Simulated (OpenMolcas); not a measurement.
**CH2BFS (SMILES FB1CS1): levels of theory compared**

Aim: a comparison of 6 runs (HF/def2-SVP, B3LYP/6-31G*, B3LYP/pcseg-1, TPSSh/cc-pVDZ, MP2/aug-cc-pVDZ, CCSD(T)/6-31G**) of CH2BFS. 

The calculation is run with OpenMolcas 26.06.

1 further run of the same task is left out (set aside as unsound or not needed).

### Step 1. Starting point

CH2BFS: 6 atoms, total charge 0, spin state singlet. As SMILES, `FB1CS1`. Geometry: relaxed at GFN2-xTB.

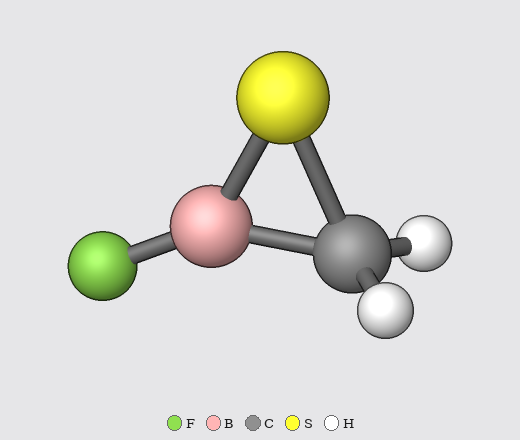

Viewed from a chosen angle; fluorine green, boron pink, carbon grey, sulfur yellow, hydrogen white.

### Step 2. Energy and forces at HF/def2-SVP (run 1)

The input, run.inp:

```
&GATEWAY
 BasLib=$CurrDir
 BasisSet
 F.def2-SVP....
 F1 -0.311210 -2.095970 0.296400 angstrom
 End of Basis
 BasisSet
 B.def2-SVP....
 B2 -0.325700 -0.820760 0.006720 angstrom
 End of Basis
 BasisSet
 C.def2-SVP....
 C3 0.383830 0.534770 0.088580 angstrom
 End of Basis
 BasisSet
 S.def2-SVP....
 S4 -1.276980 0.403330 -0.778670 angstrom
 End of Basis
 BasisSet
 H.def2-SVP....
 H5 1.184490 0.816770 -0.582770 angstrom
 H6 0.345570 1.161860 0.969730 angstrom
 End of Basis

&SEWARD

&SCF
 Thresholds=1e-10 1e-07 1e-07 1e-05
 PrOrbitals=0

&ALASKA
```

The basis set def2-SVP is read from a file made from the Basis Set Exchange's data (not shown).

The run is started by

```bash
$ export MOLCAS_MEM=1860
$ pymolcas run.inp > run.log
```

Output:

```text
--- Start Module: gateway ---
[...]
--- Stop Module: gateway /rc=_RC_ALL_IS_WELL_ ---
[...]
      Basis functions           70
[...]
--- Start Module: scf ---
[...]
       Convergence after  14 Iterations
[...]
::    Total SCF energy                               -560.4789822009
[...]
      Total spin, S                                     0.0000000000
[...]
      Total electronic charge=   38.000000
      Total            charge=   -0.000000
[...]
      Dipole Moment (debye):
      Origin of the operator (angstrom)=   -0.5813   -0.3625   -0.2334
                   X=  1.2501E+00               Y=  7.2556E-01               Z=  5.1571E-01           Total=  1.5347E+00
      Quadrupole Moment (debye*angstrom):
[...]
--- Stop Module: scf /rc=_RC_ALL_IS_WELL_ ---
[...]
--- Start Module: alaska ---
[...]
 *              Molecular gradients               *
 **************************************************
  Irreducible representation: a
 ------------------------------------------------------------------------------------------
                              X                       Y                       Z
 ------------------------------------------------------------------------------------------
  F1               -2.12989200809544E-03   -8.81542134622393E-03    7.59210312734737E-04
  B2               -9.87784280507498E-04    7.48503167732428E-03   -2.10827922609536E-03
  C3               -3.25244072984532E-03   -1.75151452152633E-03   -1.38314929579764E-03
  S4                1.02406897279135E-02   -8.95434575062026E-04    5.73735320606161E-03
  H5               -3.19425253317096E-03    2.52715494315425E-03    8.95175556248962E-04
  H6               -6.76320176325906E-04    1.45018382232154E-03   -3.90031055315410E-03
 ------------------------------------------------------------------------------------------
--- Stop Module: alaska /rc=_RC_ALL_IS_WELL_ ---
[...]
```

It took 4.8 s on 1 thread of Intel Xeon at 2.80GHz (Skylake/Cascade Lake), shared host; peak memory 0.42 GiB.

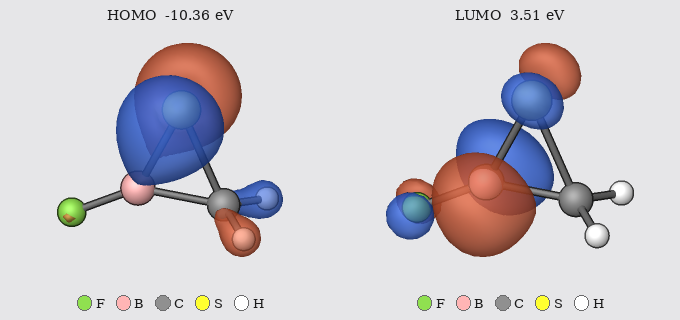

Frontier orbitals of this run, surfaces at ±0.2 Å^-3/2.

### Step 3. Energy and gradient at B3LYP/6-31G(d) (Cartesian functions) (run 2)

The input, mol.xyz:

```xyz
6

F     -0.311210    -2.095970     0.296400
B     -0.325700    -0.820760     0.006720
C      0.383830     0.534770     0.088580
S     -1.276980     0.403330    -0.778670
H      1.184490     0.816770    -0.582770
H      0.345570     1.161860     0.969730
```

The input, run.inp:

```
* CH2BFS Kohn-Sham DFT
>>> EXPORT MOLCAS_PRINT=2
&GATEWAY
BasLib=$CurrDir
Coord=mol.xyz
Basis=6-31Gs
Group=NoSym
&SEWARD
GridInput
Grid=UltraFine
End of Grid
&SCF
KSDFT=B3LYP
Thresholds=1e-10 1e-07 1e-07 1e-05
PrOrbitals=0
&ALASKA
```

The basis set 6-31G* is read from a file made from the Basis Set Exchange's data (not shown).

The run is started by

```bash
$ export MOLCAS_MEM=1860
$ pymolcas run.inp > run.log
```

Output:

```text
--- Start Module: gateway ---
[...]
--- Stop Module: gateway /rc=_RC_ALL_IS_WELL_ ---
[...]
      Basis functions           68
[...]
--- Start Module: scf ---
[...]
       Convergence after  14 Iterations
[...]
::    Total KS-DFT energy                            -562.2389091762
[...]
      Total spin, S                                     0.0000000000
[...]
      Total electronic charge=   38.000000
      Total            charge=   -0.000000
[...]
      Dipole Moment (debye):
      Origin of the operator (angstrom)=   -0.5813   -0.3625   -0.2334
                   X=  1.1411E+00               Y=  4.2279E-01               Z=  5.2355E-01           Total=  1.3247E+00
      Quadrupole Moment (debye*angstrom):
[...]
--- Stop Module: scf /rc=_RC_ALL_IS_WELL_ ---
[...]
--- Start Module: alaska ---
[...]
 *              Molecular gradients               *
 **************************************************
  Irreducible representation: a
 ------------------------------------------------------------------------------------------
                              X                       Y                       Z
 ------------------------------------------------------------------------------------------
  F1               -1.72549692850910E-03    6.10879015694010E-03   -2.31882693906371E-03
  B2               -4.78428049055690E-03   -2.48712006793195E-03   -1.96377460813202E-03
  C3               -7.72893695247845E-03    2.17562200930832E-03   -4.67283782956240E-03
  S4                2.04025930610658E-02   -5.00291426108923E-03    1.21359910910623E-02
  H5               -5.26869287227516E-03    5.21639191875201E-04    2.52240158349615E-03
  H6               -8.95185817261990E-04   -1.31601702903827E-03   -5.70295329778281E-03
 ------------------------------------------------------------------------------------------
--- Stop Module: alaska /rc=_RC_ALL_IS_WELL_ ---
[...]
```

It took 17 s on 1 thread of Intel Xeon at 2.80GHz (Skylake/Cascade Lake), shared host; peak memory 0.41 GiB.

### Step 4. Energy and forces at B3LYP/pcseg-1 (run 3)

The input, coord.xyz:

```xyz
6

F     -0.311210    -2.095970     0.296400
B     -0.325700    -0.820760     0.006720
C      0.383830     0.534770     0.088580
S     -1.276980     0.403330    -0.778670
H      1.184490     0.816770    -0.582770
H      0.345570     1.161860     0.969730
```

The input, mol.input:

```
&gateway
 baslib = $CurrDir
 coord = coord.xyz
 basis = pcseg-1
 group = NoSym

&seward
 gridinput
 Grid=UltraFine
 End of Grid

&scf
 ksdft = B3LYP
 thresholds = 1e-10 1e-07 1e-07 1e-05
 prorbitals = 0

&alaska
```

The basis set pcseg-1 is read from a file made from the Basis Set Exchange's data (not shown).

The run is started by

```bash
$ export MOLCAS_MEM=1860
$ pymolcas mol.input > mol.log
```

Output:

```text
--- Start Module: gateway ---
[...]
--- Stop Module: gateway /rc=_RC_ALL_IS_WELL_ ---
[...]
      Basis functions           70
[...]
--- Start Module: scf ---
[...]
       Convergence after  15 Iterations
[...]
::    Total KS-DFT energy                            -562.2140551091
[...]
      Total spin, S                                     0.0000000000
[...]
      Total electronic charge=   38.000000
      Total            charge=   -0.000000
[...]
      Dipole Moment (debye):
      Origin of the operator (angstrom)=   -0.5813   -0.3625   -0.2334
                   X=  1.0743E+00               Y=  6.3364E-01               Z=  4.4081E-01           Total=  1.3228E+00
      Quadrupole Moment (debye*angstrom):
[...]
--- Stop Module: scf /rc=_RC_ALL_IS_WELL_ ---
[...]
--- Start Module: alaska ---
[...]
 *              Molecular gradients               *
 **************************************************
  Irreducible representation: a
 ------------------------------------------------------------------------------------------
                              X                       Y                       Z
 ------------------------------------------------------------------------------------------
  F1               -1.66045274518578E-03    8.25106801499231E-03   -2.75714476644584E-03
  B2               -4.81744254088223E-03   -7.05241961655556E-03   -9.70315149864565E-04
  C3               -5.45849689901079E-03    4.88376575261640E-03   -4.04604301354761E-03
  S4                1.97959189078531E-02   -3.79906026097920E-03    1.15398617995695E-02
  H5               -7.09555346635771E-03    1.79430487564636E-04    4.03888272333219E-03
  H6               -7.63973256442785E-04   -2.46278437761616E-03   -7.80524159305340E-03
 ------------------------------------------------------------------------------------------
--- Stop Module: alaska /rc=_RC_ALL_IS_WELL_ ---
[...]
```

Wall time 18 s (1 thread of Intel Xeon at 2.80GHz (Skylake/Cascade Lake), shared host); peak memory 0.42 GiB.

Runs 4 to 5 aren't shown in full; the table further down has their settings and results.

### Step 5. A single-point energy at CCSD(T)/6-31G(d,p) (Cartesian functions) (run 6)

coord.xyz is that of step 4.

The input, mol.input:

```
* CH2BFS CCSD(T)

&gateway
  coord=coord.xyz
  basis=6-31G**
  group=NoSym

&seward

&scf
  prorbitals=1

&rasscf
  fileorb=$Project.ScfOrb
  spin=1
  nactel=0 0 0
  inactive=19
  ras2=0
  outorbitals=Canonical
  orblisting=Nothing

&motra
  jobiph
  frozen=8

&ccsdt
  cct
  triples=2
  iterations=50
  accuracy=0.0001
  extrapolation=5 4
```

The run is started by

```bash
$ export MOLCAS_MEM=1860
$ pymolcas mol.input > mol.log
```

Output:

```text
--- Start Module: gateway ---
[...]
--- Stop Module: gateway /rc=_RC_ALL_IS_WELL_ ---
[...]
      Basis functions           74
[...]
       Convergence after  11 Iterations
[...]
::    Total SCF energy                               -560.7157677144
[...]
      Total spin, S                                     0.0000000000
[...]
      Number of active orbitals                  0
[...]
      Spin quantum number                      0.0
[...]
      Active orbitals                            0
[...]
      Number of CSFs                             1
[...]
      Number of root(s) required                 1
[...]
      Convergence after  4 iterations
[...]
      Natural orbitals and occupation numbers for root  1
      ************************************************************************************************************************
      *                                                    Final results                                                     *
      ************************************************************************************************************************
[...]
::    RASSCF root number  1 Total energy:   -560.71576771
[...]
      Total electronic charge=   38.000000
      Total            charge=   -0.000000
[...]
      Dipole Moment (debye):
      Origin of the operator (angstrom)=   -0.5813   -0.3625   -0.2334
                   X=  1.3933E+00               Y=  4.9688E-01               Z=  6.4379E-01           Total=  1.6132E+00
      Quadrupole Moment (debye*angstrom):
[...]
--- Start Module: motra ---
[...]
      *** WARNING: Default frozen orbitals is overwritten by user input.
      *** Default values:   8
[...]
--- Stop Module: motra /rc=_RC_ALL_IS_WELL_ ---
--- Start Module: ccsdt ---
[...]
      Convergence after                     7  Iterations
      Total energy (diff) :    -561.25266356       0.00003301
[...]
 METHOD                       : CCSD+T(CCSD)+<T3(1)WT1> = CCSD(T)
[...]
       CCSD     =      -561.2526635640149
[...]
--- Stop Module: ccsdt /rc=_RC_ALL_IS_WELL_ ---
[...]
```

It took 18 s on 1 thread of Intel Xeon at 2.80GHz (Skylake/Cascade Lake), shared host; peak memory 0.43 GiB.

### Step 6. All runs side by side

```
run                                  level  Cartesian functions  integration grid  energy (Eh)  dipole moment (D) of the reference  HOMO energy (eV)  LUMO energy (eV)  wall time
  1                            HF/def2-SVP                   no                 –  -560.478982                                1.53            -10.36              3.51      4.8 s
  2     B3LYP/6-31G* (Cartesian functions)                  yes         UltraFine  -562.238909                                1.32             -7.25             -0.36       17 s
  3                          B3LYP/pcseg-1                   no         UltraFine  -562.214055                                1.32             -7.49             -0.70       18 s
  4                          TPSSh/cc-pVDZ                   no         UltraFine  -562.273425                                1.24             -6.94             -0.74       28 s
  5                        MP2/aug-cc-pVDZ                   no                 –  -561.311349                                1.60            -10.39              0.90       18 s
  6  CCSD(T)/6-31G** (Cartesian functions)                  yes                 –  -561.270337                                1.61            -10.29              3.65       18 s
```

### Step 7. What came out

| quantity | value |
| --- | --- |
| run 6: total energy | -561.27034 Eh |
| run 6: dipole moment (mean-field density) | 1.61 D |
| run 6: HOMO energy (Hartree–Fock orbitals) | -10.29 eV |
| run 6: LUMO energy (Hartree–Fock orbitals) | 3.65 eV |
| run 6: HOMO–LUMO gap (Hartree–Fock orbitals) | 13.94 eV |
| run 6: correlation energy (8 core orbitals frozen) | -554.6 mEh |
| run 6: (T) correction | -17.67 mEh |

In words: Over runs 1, 2, 3, 4 the dipole moment (its size) runs from 1.24 D (TPSSh/cc-pVDZ) to 1.53 D (HF/def2-SVP). The two ends differ in method and basis. Over runs 1, 2, 3, 4 the HOMO–LUMO gap runs from 6.20 eV (TPSSh/cc-pVDZ) to 13.87 eV (HF/def2-SVP). Totals of different functionals can't be ranked against each other. All runs together took 1.7 min, the longest 28 s.
